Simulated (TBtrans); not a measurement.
# Transmission: Ti chain with CO on top of one atom

The transmission of a Ti chain with CO on top of one atom, at zero bias (PBE in SIESTA and TBtrans, DZP basis). The grey steps count the channels that the perfect lead has open at each energy, the most that could pass. The atoms stand where they were built, without relaxation. Both spins are treated alike.

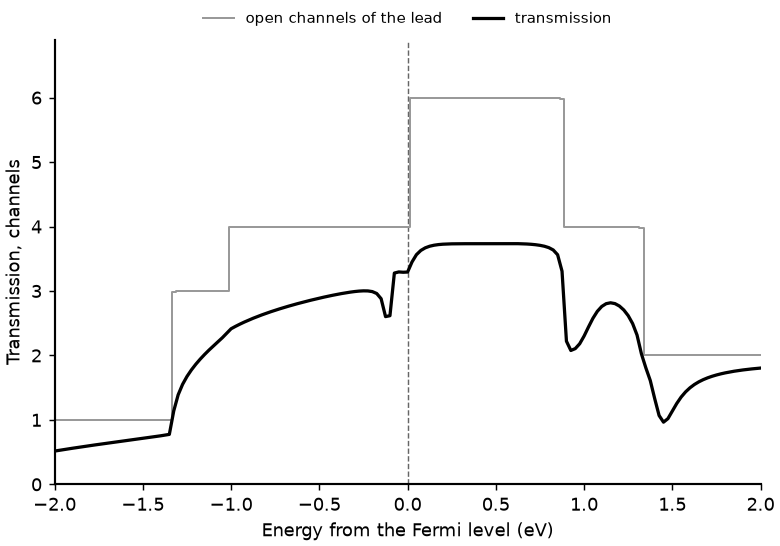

At the Fermi level the lead offers four channels for each spin, of which 3.29 get through. That makes a conductance of 3.29 G₀ (G₀ = 2e²/h) at low temperature; averaged over the energies that count at 300 K it is 3.36 G₀. The leads are straight, evenly spaced chains, which a free chain of such atoms needn't be.

Values given without a source come from calculations.

The run (TBtrans, transmission, PBE, Ti13CO, 15 atoms, k-mesh 1×1×2, basis DZP, transverse mesh 1×1) took 4.3 s on 2 MPI ranks of Arm Neoverse V2, shared host. The earlier runs whose files it reads are not counted.
